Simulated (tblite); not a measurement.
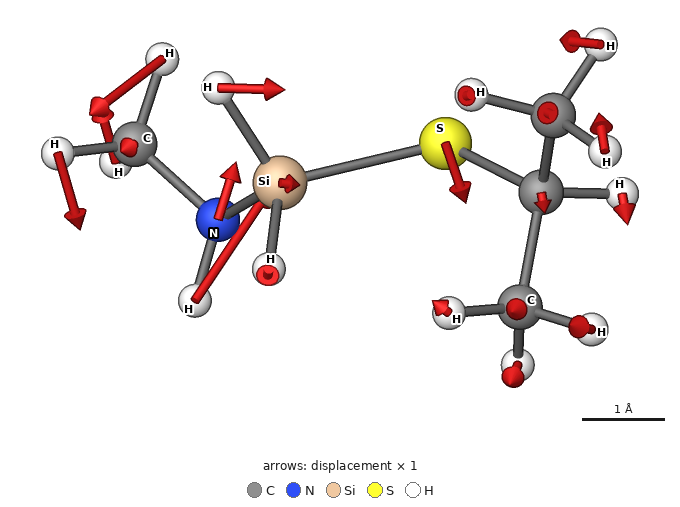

This is a relaxation of C4H13NSSi. The starting structure is drawn; red arrows show the displacements, at their true length. The two geometries are superimposed by the best rigid fit.

The picture is a ball-and-stick view, seen from a free direction.

All numbers below come from tblite, GFN2-xTB geometry optimisation, gas phase. 

Question: Describe the change and its energy.

Answer: The largest move after the best rigid fit is that of an H atom, 1.91 Å. By element the largest moves are H 1.91 Å, S 0.86 Å, N 0.76 Å, C 0.42 Å, Si 0.28 Å. Near-neighbour distances that change, for instance: N–Si 1.779 → 1.705 Å, C–S 1.793 → 1.838 Å, C–H 1.125 → 1.087 Å, H–N 1.036 → 1.009 Å. Among the angles between lasting bonds that change: Si–S–C 114.9° → 105.1°, C–N–Si 113.3° → 122.7°, C–C–H 104.5° → 110.5°. Among other motions, groups turn about N–Si by about 80°, S–Si by about 45°, C–C by about 20°. Over 210 geometry steps the energy falls by 0.703 eV. Cost: 1.9 s on 1 thread of Arm Neoverse V1, on a shared host.
